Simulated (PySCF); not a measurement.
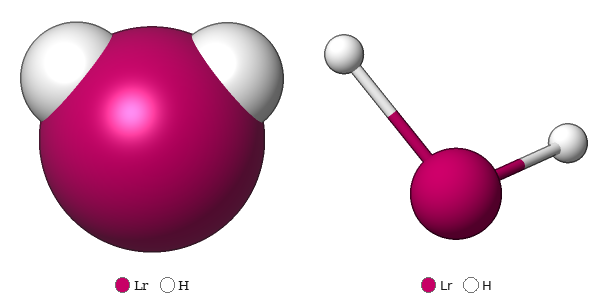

Both panels show the same species.

Charge +1, singlet. The computed structure is the end point of a PBE0/RSC97/def2-TZVP with core potentials optimisation.

Which formula does it have?

Answer. LrH2(+), 3 atoms: 1 lawrencium and 2 hydrogen.

Which point group does it belong to?

Answer. C2v.

Count the bonded pairs by element.

Answer. 2 Lr–H. Sticks follow a distance rule.

The parts below concern this one geometry. Atoms keep their numbers from picture to picture.

## Electronic properties

Level of theory: RKS-based PBE0, Lr Stuttgart RSC 1997 with ECP60, H def2-TZVP; scalar-relativistic core potentials; density fitting (PySCF 2.14.0).

Estimate the harmonic zero-point energy.

Answer. 24.7 kJ/mol.

Estimate the mean static polarisability.

Answer. 36.0 bohr³.

What is the HOMO energy (Kohn–Sham orbital)?

Answer. −13.04 eV.

Give the LUMO energy (Kohn–Sham orbital) at this level.

Answer. −8.19 eV.

## Charges

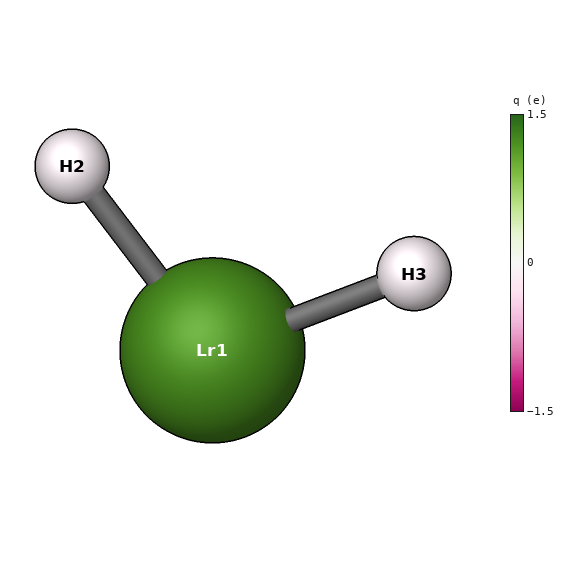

Atoms are coloured by their Mulliken charges. Properties computed with RKS-based PBE0, Lr Stuttgart RSC 1997 with ECP60, H def2-TZVP; scalar-relativistic core potentials; density fitting (PySCF 2.14.0).

List the Mulliken charges.

```
atom  value (e)
 Lr1       1.20
  H2      −0.10
  H3      −0.10
```

## Vibrations

Harmonic vibrations computed with RKS-based PBE0, Lr Stuttgart RSC 1997 with ECP60, H def2-TZVP; scalar-relativistic core potentials; density fitting (PySCF 2.14.0) at a stationary point of the same level.

List the wavenumbers.

Answer. 3 modes: 682, 1719, 1722 cm⁻¹.

Mulliken values depend strongly on the basis set and can even reverse the polarity of a bond. The search tried a few shapes and spins; others may lie lower.

Timing: the PySCF run behind this (3 atoms in its input) took 20 s (wall time) on 4 threads (processor not recorded).
